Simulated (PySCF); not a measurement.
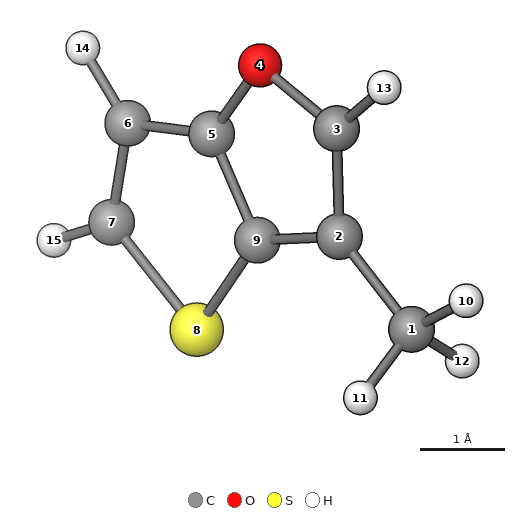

**Figure 1.** The input geometry (ball-and-stick view, seen at a tilt; atoms are numbered from 1 in the order of the input).

# C7H6OS: spin–spin coupling calculation

- system: C7H6OS, SMILES Cc1coc2ccsc12
- method: HSE06/pcSseg-1 indirect spin-spin coupling, non-relativistic, gas phase (PySCF 2.14.0)

The geometry comes from this level: GFN2-xTB. It belongs to a series of runs on one base structure; here: HSE06/pcSseg-1; level_shift 0.2; conv 1e-11. Figures and captions count atoms from 1; the log counts them from 0 in places.

Input file
```
{"job": {"kind": "j", "xc": "HSE06", "basis": "pcSseg-1", "scf": {"level_shift": 0.2, "conv": 1e-11}}, "charge": 0, "multiplicity": 1}
C     -2.248753     1.037717    -0.229351
C     -1.133166     0.105848     0.081854
C     -1.193528    -1.124833     0.670711
O      0.025909    -1.709079     0.804587
C      0.909112    -0.835712     0.288186
C      2.308196    -0.803165     0.109337
C      2.678653     0.360856    -0.485157
S      1.360586     1.434456    -0.839072
C      0.250432     0.298924    -0.171241
H     -3.196266     0.609931     0.086057
H     -2.099120     1.988392     0.280897
H     -2.286898     1.236549    -1.299684
H     -2.035077    -1.682046     1.031945
H      2.986402    -1.583223     0.399011
H      3.669105     0.673374    -0.749991
```

The first line tells a small driver script what to run in PySCF; the rest is the geometry in Å.

Run on 1 CPU thread, shared host.

Run as:
```bash
OMP_NUM_THREADS=1 python <driver script> task.json out
```

What the program printed
```
final grid: 133648 points
cycle   1  E = -743.1422105134  dE =  1.894e+00  |g| = 4.572e-01  |ddm| = 4.050e+00
cycle   2  E = -743.1623075199  dE = -2.010e-02  |g| = 4.253e-01  |ddm| = 6.857e-01
cycle   3  E = -743.1915464977  dE = -2.924e-02  |g| = 5.110e-02  |ddm| = 2.588e-01
cycle   4  E = -743.1920328097  dE = -4.863e-04  |g| = 2.651e-02  |ddm| = 7.302e-02
cycle   5  E = -743.1921928393  dE = -1.600e-04  |g| = 5.437e-03  |ddm| = 2.866e-02
cycle   6  E = -743.1921992119  dE = -6.373e-06  |g| = 1.986e-03  |ddm| = 6.763e-03
cycle   7  E = -743.1922000084  dE = -7.965e-07  |g| = 6.592e-04  |ddm| = 2.329e-03
cycle   8  E = -743.1922001049  dE = -9.648e-08  |g| = 1.445e-04  |ddm| = 9.375e-04
cycle   9  E = -743.1922001118  dE = -6.901e-09  |g| = 4.568e-05  |ddm| = 3.023e-04
cycle  10  E = -743.1922001128  dE = -9.920e-10  |g| = 2.013e-05  |ddm| = 9.283e-05
cycle  11  E = -743.1922001130  dE = -1.949e-10  |g| = 9.628e-06  |ddm| = 4.126e-05
cycle  12  E = -743.1922001130  dE = -4.775e-11  |g| = 2.988e-06  |ddm| = 1.954e-05
cycle  13  E = -743.1922001130  dE = -1.091e-11  |g| = 1.359e-06  |ddm| = 8.732e-06
cycle  14  E = -743.1922001130  dE = -9.095e-13  |g| = 8.233e-07  |ddm| = 4.079e-06
level shift removed, Fock matrix diagonalised once more
converged SCF energy = -743.1922001130

Indirect spin-spin couplings (Hz)
  i      j    bonds     total        FC       PSO       DSO        SD
  0 C    9 H    1    143.089   141.086     1.325     0.679         -
  0 C   10 H    1    143.458   141.446     1.322     0.691         -
  0 C   11 H    1    143.420   141.407     1.323     0.691         -
  0 C   12 H    3      1.247     1.299     0.037    -0.089         -
  0 C   13 H    5      0.353     0.411     0.225    -0.283         -
  0 C   14 H    5     -0.269    -0.191     0.191    -0.268         -
  1 C    9 H    2     -6.127    -5.974    -0.151    -0.002         -
  1 C   10 H    2     -8.994    -9.045     0.019     0.031         -
  1 C   11 H    2     -8.994    -9.045     0.021     0.031         -
  1 C   12 H    2      4.629     5.710    -0.720    -0.361         -
  1 C   13 H    4     -0.478    -0.356     0.242    -0.365         -
  1 C   14 H    4      2.170     2.303     0.238    -0.371         -
  2 C    9 H    3      4.475     4.672    -0.367     0.170         -
  2 C   10 H    3      7.226     7.298     0.191    -0.263         -
  2 C   11 H    3      7.219     7.292     0.189    -0.262         -
  2 C   12 H    1    189.722   188.646    -0.015     1.092         -
  2 C   13 H    4      0.480     0.526     0.316    -0.362         -
  2 C   14 H    5     -1.428    -1.172     0.109    -0.366         -
  3 O    9 H    4      0.298     0.113     0.039     0.145         -
  3 O   10 H    4     -0.583    -0.655    -0.098     0.170         -
  3 O   11 H    4     -0.588    -0.660    -0.098     0.170         -
  3 O   12 H    2    -15.172   -15.938     0.631     0.135         -
  3 O   13 H    3      0.777     0.599     0.159     0.019         -
  3 O   14 H    4     -0.715    -0.833    -0.085     0.203         -
  4 C   10 H    4     -1.282    -1.244     0.166    -0.203         -
  4 C   11 H    4     -1.288    -1.250     0.166    -0.203         -
  4 C   12 H    3      5.856     5.953     0.490    -0.587         -
  4 C   13 H    2     -2.301    -1.724    -0.443    -0.134         -
  4 C   14 H    3     12.040    12.067     0.381    -0.408         -
  5 C    9 H    5      0.259     0.324     0.206    -0.272         -
  5 C   10 H    5      0.444     0.531     0.135    -0.222         -
  5 C   11 H    5      0.447     0.533     0.135    -0.222         -
  5 C   12 H    4      1.528     1.595     0.322    -0.389         -
  5 C   13 H    1    165.866   164.353     0.539     0.975         -
  5 C   14 H    2     -0.613     0.540    -0.750    -0.404         -
  6 C    9 H    5     -0.178    -0.101     0.205    -0.281         -
  6 C   10 H    5     -0.860    -0.743     0.092    -0.209         -
  6 C   11 H    5     -0.865    -0.747     0.092    -0.209         -
  6 C   12 H    5     -1.553    -1.338     0.136    -0.352         -
  6 C   13 H    2      1.486     2.729    -0.881    -0.362         -
  6 C   14 H    1    182.005   180.899     0.124     0.983         -
  7 S   12 H    4      0.462     0.483     0.087    -0.108         -
  7 S   13 H    3      1.682     1.772     0.053    -0.143         -
  7 S   14 H    2      7.794     8.832    -0.966    -0.072         -
  8 C    9 H    3      6.972     7.008     0.263    -0.299         -
  8 C   10 H    3      2.790     2.828    -0.181     0.143         -
  8 C   11 H    3      2.779     2.817    -0.180     0.142         -
  8 C   12 H    3      6.457     6.590     0.341    -0.473         -
  8 C   13 H    3      5.971     6.072     0.325    -0.427         -
  8 C   14 H    3      2.776     3.011     0.223    -0.458         -
  9 H   10 H    2    -14.020   -13.922     2.519    -2.616         -
  9 H   11 H    2    -14.053   -13.956     2.515    -2.612         -
  9 H   14 H    6     -0.202     0.053     0.829    -1.085         -
 10 H   11 H    2    -16.338   -16.344     2.454    -2.448         -
 10 H   12 H    4     -2.310    -2.129     0.968    -1.149         -
 10 H   13 H    6     -0.342    -0.129     0.788    -1.001         -
 11 H   12 H    4     -2.320    -2.140     0.962    -1.143         -
 11 H   13 H    6     -0.342    -0.130     0.788    -1.000         -
 12 H   13 H    5     -0.553    -0.372     1.067    -1.249         -
 12 H   14 H    6      1.223     1.548     1.002    -1.327         -
 13 H   14 H    3      4.813     5.026     0.618    -0.831         -
```

Summary

```json
{"quantity": "outcome", "value": "converged"}
{"quantity": "total energy", "value": "−743.192200 hartree"}
{"quantity": "HOMO", "value": "−5.75 eV"}
{"quantity": "LUMO", "value": "−0.90 eV"}
{"quantity": "dipole moment", "value": "0.63 D"}
{"quantity": "wall time", "value": "47 s"}
{"quantity": "peak memory", "value": "1 GiB"}
```

Notes

Settings chosen away from the usual ones: HSE06/pcSseg-1; level_shift 0.2; conv 1e-11.

Hardware used: one thread of Arm Neoverse V2. The machine was shared with other jobs.
